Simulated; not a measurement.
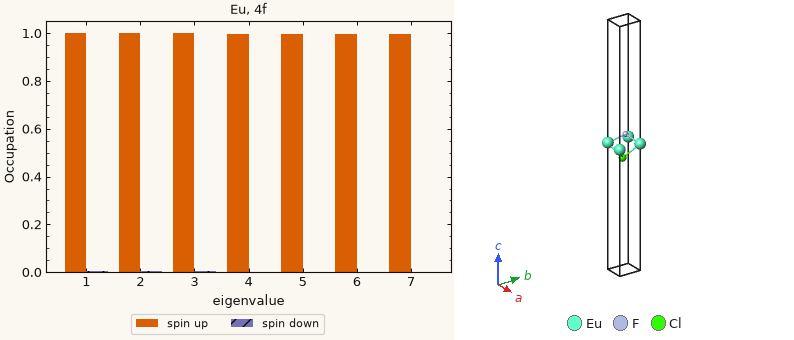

Describe the figure.

Eigenvalues of the local occupation matrix of the f shell (Löwdin-orthogonalised atomic projectors). The structure is drawn too. System: EuClF (slab), 3 atoms in the cell, 1T type, in a field of 0.1 V/Å along the normal. Computed with an electronic-structure code: DFT PBE+U+D3(BJ), scalar-relativistic, plane waves, PAW, Ueff = 6 eV on Eu f, spin-polarised, 6×6×1 k mesh, 420 eV cutoff, Gaussian smearing of 0.02 eV.

Counting eigenvalues over 0.6 as filled, Eu has 7 filled f states (f⁷), 7 up and 0 down; the eigenvalues sum to 7.0.

The run may have settled in a state above the lowest, so this need not be the ground state. Spin-orbit coupling is left out, which matters for Eu. Open shells can settle in several states, and this one need not be the lowest.

Run time: the PBE+U+D3(BJ) single point behind this (3 atoms in its input) took 17 s of wall time on 4 threads of Arm Neoverse V1, with a peak memory of 0.96 GiB. The host was shared with other jobs. The program was a development build.
